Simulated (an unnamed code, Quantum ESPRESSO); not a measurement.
# The work function of Rh(100), 7 layers, level by level, part 3 of 5

Wanted: work functions and the surface dipole of Rh(100), 7 layers at several levels, with their cost.

Quantum ESPRESSO 7.5; plane-wave DFT, PBE, GBRV ultrasoft pseudopotentials; geometry and cross-check by the unnamed code with PAW datasets.

So far. Step 4 (Electrostatic potential): The vacuum is flat to 0.2 meV/Å, so its level is well defined. Inside the slab the curve depends on the local part of the pseudopotentials; only the vacuum level has a meaning of its own. Step 5 (Macroscopic average): Where the running mean is not flat inside, average.x's window, rounded to the grid, doesn't match the spacings there.

**6. Density by pp.x**

plot_num = 0 writes the valence density.

File rho.in:

```
&inputpp
  prefix = 'scf'
  outdir = './out'
  filplot = 'rho.dat'
  plot_num = 0
/
```

The run is started by

```console
$ OMP_NUM_THREADS=1 mpirun -n 4 pp.x -in rho.in > rho.out
```

What it wrote:

```text
[banner, memory and clock lines left out]
Program POST-PROC v.7.5 starts

          URL

     ./out/scf.save/

     IMPORTANT: XC functional enforced from input :
     Exchange-correlation= PBE
                           (   1   4   3   4   0   0   0)
     Any further DFT definition will be discarded
     Please, verify this is what you really want

     negative rho (up, down):  4.114E-01 0.000E+00

     Calling punch_plot, plot_num =   0
     Writing data to file  rho.dat
     Message from routine chdens:
     namelist plot not found or invalid, exiting
```

Numbers from this step:

| Property | Result |
| --- | --- |
| electrons by integration | 105.0 e |

The valence density, planar mean oscillates, so the rows of the table below give means over windows of 2 Å about each position, cut where the curve ends. Its maxima inside the range that stand out by 2 % of the span (Å: e/Å³): 8.2: 1.67, 9.7: 1.68, 12.0: 1.68, 13.8: 1.67, 15.4: 1.68, 17.7: 1.68, 19.2: 1.67. Its minima: 8.9: 0.462, 10.8: 0.403, 12.8: 0.430, 14.6: 0.430, 16.6: 0.403, 18.5: 0.462.

Mean over planes. Valence density, planar mean against z; means over each step:

| z (Å) | valence density, planar mean (e/Å³) |
| --- | --- |
| 4 | 1.5e-4 |
| 6 | 0.0298 |
| 8 | 1.03 |
| 10 | 1.06 |
| 12 | 1.06 |
| 14 | 1.07 |
| 16 | 1.06 |
| 18 | 1.12 |
| 20 | 0.829 |
| 22 | 0.00577 |
| 24 | 3.3e-5 |

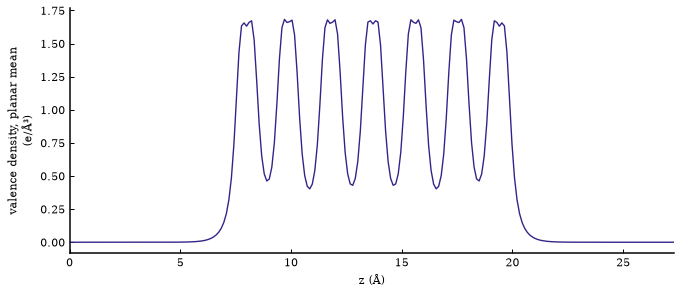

Valence density, planar mean against z.

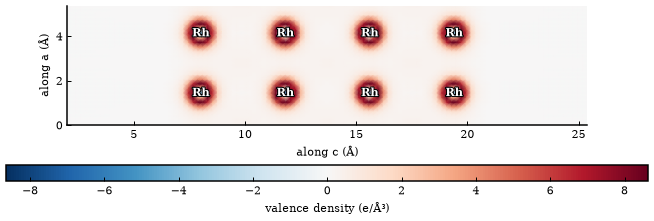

Valence density in the ca plane at fractional y = 0.000, with atoms of Rh within 0.2 Å of it. It is the smooth field of the valence electrons, not physical close to the nuclei. The map starts off the cell's origin, so that atoms lie inside it. The far vacuum is left out of the map.

The density integrates to 105.000 electrons, as the 105 of the input ask.

**7. Projections on atomic orbitals**

Projections on atomic orbitals tell which layers and orbitals hold the states near the zero of energy.

File pdos.in:

```
&projwfc
  prefix = 'scf'
  outdir = './out'
  filpdos = 'pdos'
  Emin = -0.199
  Emax = 11.8
  DeltaE = 0.1
  ngauss = 0
  degauss = 0.01
/
```

The run is started by

```console
$ OMP_NUM_THREADS=1 mpirun -n 4 projwfc.x -in pdos.in > pdos.out
```

What it wrote:

```text
[banner, memory and clock lines left out]
Program PROJWFC v.7.5 starts

          URL

     ./out/scf.save/

     IMPORTANT: XC functional enforced from input :
     Exchange-correlation= PBE
                           (   1   4   3   4   0   0   0)
     Any further DFT definition will be discarded
     Please, verify this is what you really want

     negative rho (up, down):  4.114E-01 0.000E+00

     Gaussian broadening (read from input): ngauss,degauss=   0    0.010000

     Calling projwave ....
     one sub-group per band group will be used

     linear algebra parallelized on   4 procs

  Problem Sizes
  natomwfc =           84
  nx       =           42
  nbnd     =           64
  nkstot   =           21
  npwx     =         1540
  nkb      =          161

     Atomic states used for projection
     (read from pseudopotential files):

     state #   1: atom   1 (Rh ), wfc  1 (l=1 m= 1)
     state #   2: atom   1 (Rh ), wfc  1 (l=1 m= 2)
     state #   3: atom   1 (Rh ), wfc  1 (l=1 m= 3)
     state #   4: atom   1 (Rh ), wfc  2 (l=2 m= 1)
     state #   5: atom   1 (Rh ), wfc  2 (l=2 m= 2)
     state #   6: atom   1 (Rh ), wfc  2 (l=2 m= 3)
     state #   7: atom   1 (Rh ), wfc  2 (l=2 m= 4)
     state #   8: atom   1 (Rh ), wfc  2 (l=2 m= 5)
     state #   9: atom   1 (Rh ), wfc  3 (l=0 m= 1)
     state #  10: atom   1 (Rh ), wfc  4 (l=1 m= 1)
     state #  11: atom   1 (Rh ), wfc  4 (l=1 m= 2)
     state #  12: atom   1 (Rh ), wfc  4 (l=1 m= 3)
     state #  13: atom   2 (Rh ), wfc  1 (l=1 m= 1)
     state #  14: atom   2 (Rh ), wfc  1 (l=1 m= 2)
     state #  15: atom   2 (Rh ), wfc  1 (l=1 m= 3)
     state #  16: atom   2 (Rh ), wfc  2 (l=2 m= 1)
     state #  17: atom   2 (Rh ), wfc  2 (l=2 m= 2)
     state #  18: atom   2 (Rh ), wfc  2 (l=2 m= 3)
     state #  19: atom   2 (Rh ), wfc  2 (l=2 m= 4)
     state #  20: atom   2 (Rh ), wfc  2 (l=2 m= 5)
     state #  21: atom   2 (Rh ), wfc  3 (l=0 m= 1)
     state #  22: atom   2 (Rh ), wfc  4 (l=1 m= 1)
     state #  23: atom   2 (Rh ), wfc  4 (l=1 m= 2)
     state #  24: atom   2 (Rh ), wfc  4 (l=1 m= 3)
     state #  25: atom   3 (Rh ), wfc  1 (l=1 m= 1)
     state #  26: atom   3 (Rh ), wfc  1 (l=1 m= 2)
     state #  27: atom   3 (Rh ), wfc  1 (l=1 m= 3)
     state #  28: atom   3 (Rh ), wfc  2 (l=2 m= 1)
     state #  29: atom   3 (Rh ), wfc  2 (l=2 m= 2)
     state #  30: atom   3 (Rh ), wfc  2 (l=2 m= 3)
     state #  31: atom   3 (Rh ), wfc  2 (l=2 m= 4)
     state #  32: atom   3 (Rh ), wfc  2 (l=2 m= 5)
     state #  33: atom   3 (Rh ), wfc  3 (l=0 m= 1)
     state #  34: atom   3 (Rh ), wfc  4 (l=1 m= 1)
     state #  35: atom   3 (Rh ), wfc  4 (l=1 m= 2)
     state #  36: atom   3 (Rh ), wfc  4 (l=1 m= 3)
     state #  37: atom   4 (Rh ), wfc  1 (l=1 m= 1)
     state #  38: atom   4 (Rh ), wfc  1 (l=1 m= 2)
     state #  39: atom   4 (Rh ), wfc  1 (l=1 m= 3)
     state #  40: atom   4 (Rh ), wfc  2 (l=2 m= 1)
     state #  41: atom   4 (Rh ), wfc  2 (l=2 m= 2)
     state #  42: atom   4 (Rh ), wfc  2 (l=2 m= 3)
     state #  43: atom   4 (Rh ), wfc  2 (l=2 m= 4)
     state #  44: atom   4 (Rh ), wfc  2 (l=2 m= 5)
     state #  45: atom   4 (Rh ), wfc  3 (l=0 m= 1)
     state #  46: atom   4 (Rh ), wfc  4 (l=1 m= 1)
     state #  47: atom   4 (Rh ), wfc  4 (l=1 m= 2)
     state #  48: atom   4 (Rh ), wfc  4 (l=1 m= 3)
     state #  49: atom   5 (Rh ), wfc  1 (l=1 m= 1)
     state #  50: atom   5 (Rh ), wfc  1 (l=1 m= 2)
     state #  51: atom   5 (Rh ), wfc  1 (l=1 m= 3)
     state #  52: atom   5 (Rh ), wfc  2 (l=2 m= 1)
     state #  53: atom   5 (Rh ), wfc  2 (l=2 m= 2)
     state #  54: atom   5 (Rh ), wfc  2 (l=2 m= 3)
     state #  55: atom   5 (Rh ), wfc  2 (l=2 m= 4)
     state #  56: atom   5 (Rh ), wfc  2 (l=2 m= 5)
     state #  57: atom   5 (Rh ), wfc  3 (l=0 m= 1)
     state #  58: atom   5 (Rh ), wfc  4 (l=1 m= 1)
     state #  59: atom   5 (Rh ), wfc  4 (l=1 m= 2)
     state #  60: atom   5 (Rh ), wfc  4 (l=1 m= 3)
     state #  61: atom   6 (Rh ), wfc  1 (l=1 m= 1)
     state #  62: atom   6 (Rh ), wfc  1 (l=1 m= 2)
     state #  63: atom   6 (Rh ), wfc  1 (l=1 m= 3)
     state #  64: atom   6 (Rh ), wfc  2 (l=2 m= 1)
     state #  65: atom   6 (Rh ), wfc  2 (l=2 m= 2)
     state #  66: atom   6 (Rh ), wfc  2 (l=2 m= 3)
     state #  67: atom   6 (Rh ), wfc  2 (l=2 m= 4)
     state #  68: atom   6 (Rh ), wfc  2 (l=2 m= 5)
     state #  69: atom   6 (Rh ), wfc  3 (l=0 m= 1)
     state #  70: atom   6 (Rh ), wfc  4 (l=1 m= 1)
     state #  71: atom   6 (Rh ), wfc  4 (l=1 m= 2)
     state #  72: atom   6 (Rh ), wfc  4 (l=1 m= 3)
     state #  73: atom   7 (Rh ), wfc  1 (l=1 m= 1)
     state #  74: atom   7 (Rh ), wfc  1 (l=1 m= 2)
     state #  75: atom   7 (Rh ), wfc  1 (l=1 m= 3)
     state #  76: atom   7 (Rh ), wfc  2 (l=2 m= 1)
     state #  77: atom   7 (Rh ), wfc  2 (l=2 m= 2)
     state #  78: atom   7 (Rh ), wfc  2 (l=2 m= 3)
     state #  79: atom   7 (Rh ), wfc  2 (l=2 m= 4)
     state #  80: atom   7 (Rh ), wfc  2 (l=2 m= 5)
     state #  81: atom   7 (Rh ), wfc  3 (l=0 m= 1)
     state #  82: atom   7 (Rh ), wfc  4 (l=1 m= 1)
     state #  83: atom   7 (Rh ), wfc  4 (l=1 m= 2)
     state #  84: atom   7 (Rh ), wfc  4 (l=1 m= 3)

[... projections of each state ...]
Lowdin Charges:

     Atom #   1: total charge =  14.9573, s =  0.3304,
     Atom #   1: total charge =  14.9573, p =  6.7261, pz=  2.1721, px=  2.2770, py=  2.2770,
     Atom #   1: total charge =  14.9573, d =  7.9008, dz2=  1.6889, dxz=  1.5698, dyz=  1.5698, dx2-y2=  1.5093, dxy=  1.5629,
     Atom #   2: total charge =  15.0146, s =  0.2907,
     Atom #   2: total charge =  15.0146, p =  6.9520, pz=  2.3321, px=  2.3100, py=  2.3100,
     Atom #   2: total charge =  15.0146, d =  7.7719, dz2=  1.6806, dxz=  1.4702, dyz=  1.4702, dx2-y2=  1.5316, dxy=  1.6193,
     Atom #   3: total charge =  14.9873, s =  0.2838,
     Atom #   3: total charge =  14.9873, p =  6.9147, pz=  2.3065, px=  2.3041, py=  2.3041,
     Atom #   3: total charge =  14.9873, d =  7.7888, dz2=  1.6452, dxz=  1.4980, dyz=  1.4980, dx2-y2=  1.4844, dxy=  1.6632,
     Atom #   4: total charge =  14.9890, s =  0.2831,
     Atom #   4: total charge =  14.9890, p =  6.9182, pz=  2.3034, px=  2.3074, py=  2.3074,
     Atom #   4: total charge =  14.9890, d =  7.7877, dz2=  1.6434, dxz=  1.5056, dyz=  1.5056, dx2-y2=  1.4809, dxy=  1.6521,
     Atom #   5: total charge =  14.9873, s =  0.2838,
     Atom #   5: total charge =  14.9873, p =  6.9147, pz=  2.3065, px=  2.3041, py=  2.3041,
     Atom #   5: total charge =  14.9873, d =  7.7888, dz2=  1.6452, dxz=  1.4980, dyz=  1.4980, dx2-y2=  1.4844, dxy=  1.6632,
     Atom #   6: total charge =  15.0146, s =  0.2907,
     Atom #   6: total charge =  15.0146, p =  6.9520, pz=  2.3321, px=  2.3100, py=  2.3100,
     Atom #   6: total charge =  15.0146, d =  7.7719, dz2=  1.6806, dxz=  1.4702, dyz=  1.4702, dx2-y2=  1.5316, dxy=  1.6193,
     Atom #   7: total charge =  14.9573, s =  0.3304,
     Atom #   7: total charge =  14.9573, p =  6.7261, pz=  2.1721, px=  2.2770, py=  2.2770,
     Atom #   7: total charge =  14.9573, d =  7.9008, dz2=  1.6889, dxz=  1.5698, dyz=  1.5698, dx2-y2=  1.5093, dxy=  1.5629,
     Spilling Parameter:   0.0009
```

Read from the output:

```
spilling of the projection : 9.00e-4
```

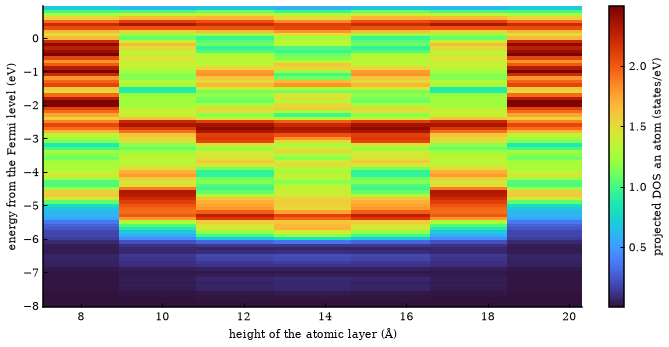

Projected DOS an atom over height of the atomic layer and energy from the Fermi level. Columns are the atomic layers from the bottom up.

The atomic orbitals miss 0.1 % of the occupied states; for empty states the projections can miss much more.

**8. Self-consistent run: open boundaries by the effective screening medium**

Open boundaries by another road: assume_isolated = 'esm' with bc1, the slab centred on z = 0.

File esm.in:

```
&control
  prefix = 'esm'
  outdir = './out'
  pseudo_dir = './pseudo'
  calculation = 'scf'
  tprnfor = .true.
/
&system
  ibrav = 0
  nat = 7
  ntyp = 1
  ecutwfc = 40
  ecutrho = 200
  occupations = 'smearing'
  smearing = 'mv'
  degauss = 0.02
  assume_isolated = 'esm'
  esm_bc = 'bc1'
/
&electrons
  conv_thr = 1e-07
  mixing_beta = 0.4
  electron_maxstep = 120
  mixing_mode = 'local-TF'
/
ATOMIC_SPECIES
  Rh  102.9055  rh_pbe_v1.4.uspp.F.UPF
CELL_PARAMETERS angstrom
  2.68700576850000 0.00000000000000 0.00000000000000
  0.00000000000000 2.68700576850000 0.00000000000000
  0.00000000000000 0.00000000000000 27.40000000000000
ATOMIC_POSITIONS crystal
  Rh  -0.000000000000 0.000000000000 -0.207865672499
  Rh  0.500000000000 0.500000000000 -0.140184713012
  Rh  0.000000000000 0.000000000000 -0.069343055808
  Rh  0.500000000000 0.500000000000 0.000000009892
  Rh  0.000000000000 0.000000000000 0.069343075592
  Rh  0.500000000000 0.500000000000 0.140184723034
  Rh  -0.000000000000 0.000000000000 0.207865672499
K_POINTS automatic
  10 10 1 0 0 0
```

The run is started by

```console
$ OMP_NUM_THREADS=1 mpirun -n 4 pw.x -nk 4 -in esm.in > esm.out
```

What it wrote:

```text
[banner, memory and clock lines left out]
Program PWSCF v.7.5 starts
[citation notice left out]

[...]
Message from routine setup:
[...]
bravais-lattice index     =            0
     lattice parameter (alat)  =       5.0777  a.u.
     unit-cell volume          =    1335.0095 (a.u.)^3
     number of atoms/cell      =            7
     number of atomic types    =            1
     number of electrons       =       105.00
     number of Kohn-Sham states=           64
     kinetic-energy cutoff     =      40.0000  Ry
     charge density cutoff     =     200.0000  Ry
     scf convergence threshold =      1.0E-07
     mixing beta               =       0.4000
     number of iterations used =            8  local-TF  mixing
     Exchange-correlation=  SLA  PW   PBX  PBC
                           (   1   4   3   4   0   0   0)

     Effective Screening Medium Method
     Boundary Conditions: Vacuum-Slab-Vacuum
     total charge in unit cell        =   0.0000
     grid points for fit at edges     =        4

[...]
PseudoPot. # 1 for Rh read from file:
     ./pseudo/rh_pbe_v1.4.uspp.F.UPF
     Pseudo is Ultrasoft + core correction, Zval = 15.0
     Generated by new atomic code, or converted to UPF format
     Using radial grid of  969 points,  7 beta functions with:
                l(1) =   0
                l(2) =   0
                l(3) =   1
                l(4) =   1
                l(5) =   2
                l(6) =   2
                l(7) =   2
     Q(r) pseudized with  8 coefficients,  rinner =    1.200   1.200   1.200
                                                       1.200   1.200

     atomic species   valence    mass     pseudopotential
     Rh               15.00   102.90550     Rh( 1.00)

     16 Sym. Ops., with inversion, found

[...]
number of k points=    21  Marzari-Vanderbilt smearing, width (Ry)=  0.0200
[...]
Dense  grid:    63901 G-vectors     FFT dimensions: (  24,  24, 240)

     Smooth grid:    45685 G-vectors     FFT dimensions: (  24,  24, 216)

     Initial potential from superposition of free atoms

     starting charge     101.4993, renormalised to     105.0000

     negative rho (up, down):  3.997E-01 0.000E+00
     Starting wfcs are   84 randomized atomic wfcs

     Self-consistent Calculation

     iteration #  1     ecut=    40.00 Ry     beta= 0.40
     Davidson diagonalization with overlap
     ethr =  1.00E-02,  avg # of iterations =  2.0

     negative rho (up, down):  4.048E-01 0.000E+00

     total energy              =   -1198.23492742 Ry
     estimated scf accuracy    <       4.18695957 Ry

     iteration #  2     ecut=    40.00 Ry     beta= 0.40
[...]
negative rho (up, down):  4.136E-01 0.000E+00

[...]
total energy              =   -1198.14408799 Ry
     estimated scf accuracy    <       1.23846672 Ry

     iteration #  3     ecut=    40.00 Ry     beta= 0.40
[...]
negative rho (up, down):  4.262E-01 0.000E+00

[...]
total energy              =   -1197.93929578 Ry
     estimated scf accuracy    <       0.58083364 Ry

     iteration #  4     ecut=    40.00 Ry     beta= 0.40
[...]
negative rho (up, down):  4.265E-01 0.000E+00

[...]
total energy              =   -1198.17976287 Ry
     estimated scf accuracy    <       0.18154574 Ry

     iteration #  5     ecut=    40.00 Ry     beta= 0.40
[...]
c_bands:  1 eigenvalues not converged
[...]
negative rho (up, down):  4.271E-01 0.000E+00

[...]
total energy              =   -1198.21651825 Ry
     estimated scf accuracy    <       0.01919575 Ry

     iteration #  6     ecut=    40.00 Ry     beta= 0.40
[...]
c_bands:  1 eigenvalues not converged
     c_bands:  2 eigenvalues not converged
     c_bands:  2 eigenvalues not converged
     c_bands:  1 eigenvalues not converged
[...]
negative rho (up, down):  4.289E-01 0.000E+00

[...]
total energy              =   -1198.24032490 Ry
     estimated scf accuracy    <       0.01344028 Ry

[...]
iteration # 18     ecut=    40.00 Ry     beta= 0.40
[...]
negative rho (up, down):  4.113E-01 0.000E+00

[...]
total energy              =   -1198.24842080 Ry
     estimated scf accuracy    <       0.00002605 Ry

     iteration # 19     ecut=    40.00 Ry     beta= 0.40
[...]
negative rho (up, down):  4.114E-01 0.000E+00

[...]
total energy              =   -1198.24836462 Ry
     estimated scf accuracy    <       0.00001026 Ry

     iteration # 20     ecut=    40.00 Ry     beta= 0.40
[...]
negative rho (up, down):  4.114E-01 0.000E+00

[...]
total energy              =   -1198.24830362 Ry
     estimated scf accuracy    <       0.00000080 Ry

     iteration # 21     ecut=    40.00 Ry     beta= 0.40
[...]
negative rho (up, down):  4.114E-01 0.000E+00

[...]
End of self-consistent calculation

          k = 0.0000 0.0000 0.0000 (  5665 PWs)   bands (ev):

   -52.1072 -51.9922 -51.8583 -51.7152 -51.7152 -51.6787 -51.6588 -51.6588
   -51.6200 -51.6200 -51.5363 -51.5363 -51.5263 -51.4865 -51.4865 -51.0542
   -51.0538 -51.0453 -51.0453 -51.0452 -51.0452 -12.7817 -12.0698 -11.2436
   -11.1773 -10.8936 -10.8680 -10.5617 -10.2850 -10.2409 -10.1526  -9.5259
    -8.8739  -8.4147  -8.2177  -7.9894  -7.9894  -7.5763  -7.5763  -7.0110
    -7.0110  -6.9363  -6.7623  -6.3517  -6.2052  -6.1899  -6.1899  -6.0117
    -5.9702  -5.7613  -5.5244  -5.2933  -5.2933  -5.1464  -4.7804  -4.5985
    -4.5985  -4.5529  -4.5007  -4.4616  -4.2099  -4.2099  -3.1815  -2.2824

          k = 0.0000 0.1000 0.0000 (  5677 PWs)   bands (ev):

   -52.0923 -51.9919 -51.8749 -51.7424 -51.7334 -51.7067 -51.6852 -51.6525
   -51.6161 -51.6127 -51.5943 -51.5353 -51.5222 -51.5080 -51.4883 -51.0814
   -51.0814 -51.0496 -51.0494 -51.0432 -51.0431 -12.5242 -11.8401 -11.0643
   -10.9904 -10.7075 -10.7011 -10.3776 -10.1553 -10.0767  -9.9417  -9.3847
    -8.7949  -8.3878  -8.0912  -8.0102  -7.9171  -7.6869  -7.5860  -7.5673
    -7.1403  -7.0969  -6.5107  -6.4730  -6.4531  -6.3418  -6.1285  -6.0680
    -5.9183  -5.9090  -5.6349  -5.5550  -5.4853  -5.1157  -5.0918  -4.9359
    -4.9057  -4.6402  -4.6324  -4.3822  -4.2070  -3.6031  -2.2693  -1.2175

[...]
the Fermi energy is    -5.0761 ev

!    total energy              =   -1198.24830134 Ry
     estimated scf accuracy    <       0.00000009 Ry
     smearing contrib. (-TS)   =       0.00116582 Ry
     internal energy E=F+TS    =   -1198.24946716 Ry

     The total energy is F=E-TS. E is the sum of the following terms:
     one-electron contribution =   44710.98739114 Ry
     hartree contribution      =  -22361.51588640 Ry
     xc contribution           =    -209.49659721 Ry
     ewald contribution        =  -23338.22437469 Ry

     convergence has been achieved in  21 iterations

     negative rho (up, down):  4.114E-01 0.000E+00

     Forces acting on atoms (cartesian axes, Ry/au):

     atom    1 type  1   force =     0.00000000    0.00000000    0.00105278
     atom    2 type  1   force =     0.00000000    0.00000000   -0.00100326
     atom    3 type  1   force =     0.00000000    0.00000000   -0.01260608
     atom    4 type  1   force =     0.00000000    0.00000000    0.00000000
     atom    5 type  1   force =     0.00000000    0.00000000    0.01260608
     atom    6 type  1   force =     0.00000000    0.00000000    0.00100326
     atom    7 type  1   force =     0.00000000    0.00000000   -0.00105278

     Total force =     0.017946     Total SCF correction =     0.001044

[...]
```

Read from the output:

- free energy: -16302.9987 eV
- Fermi energy: -5.076 eV
- vacuum line at the lower end of the cell, over the Fermi level: 5.076 eV
- vacuum line at the upper end of the cell, over the Fermi level: 5.076 eV

The potential energy, planar mean oscillates, so the rows of the table below give means over windows of 1.94 Å about each position, cut where the curve ends. Its maxima inside the range that stand out by 2 % of the span (Å: eV): -4.8: -3.71, -2.9: -2.79, -0.9: -3.43, 0.9: -3.43, 2.9: -2.79, 4.8: -3.71. Its minima: -5.7: -15.7, -3.9: -15.9, -1.9: -15.9, 0.0: -16.1, 1.9: -15.9, 3.9: -15.9, 5.7: -15.7.

Electrostatic potential energy of an electron; zero at the Fermi level. Potential energy, planar mean against z; means over each step:

| z (Å) | potential energy, planar mean (eV) |
| --- | --- |
| -12.73 | 5.08 |
| -10.79 | 5.08 |
| -8.85 | 5.04 |
| -6.91 | -0.0272 |
| -4.97 | -10.2 |
| -3.03 | -9.70 |
| -1.09 | -10.1 |
| 0.85 | -10.1 |
| 2.79 | -9.70 |
| 4.73 | -10.3 |
| 6.67 | -2.48 |
| 8.61 | 5.01 |
| 10.55 | 5.08 |
| 12.49 | 5.08 |

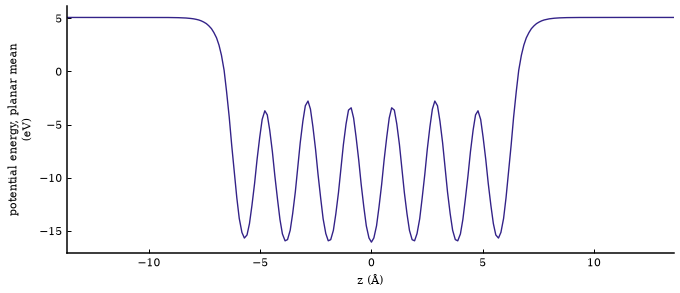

Potential energy, planar mean against z.

The vacuum levels are read from the outermost 0.7 Å of the cell on either side.

The run needed 21 iterations to bring the estimated error under 1e-07 Ry; the largest force on any atom, held or free, is 0.32 eV/Å.

The upper level is 5.076 eV against 5.081 eV from the periodic run.

(Part 3 of 5 ends here.)

[Logs are printed without paths, hosts, clocks, repeated set-up lines and the standing remarks that a program may print on its own settings, such as how far it seeks lower states.]

[Hosts, paths, dates, database ids (printed as entryN), source tags and the programs' standing remarks are cut or masked in the printed files.]

[Maps of the electrostatic potential energy from the unnamed code leave out the sawtooth potential of an applied field or a dipole correction, so their vacuum need not be flat; planar profiles and work functions include it.]
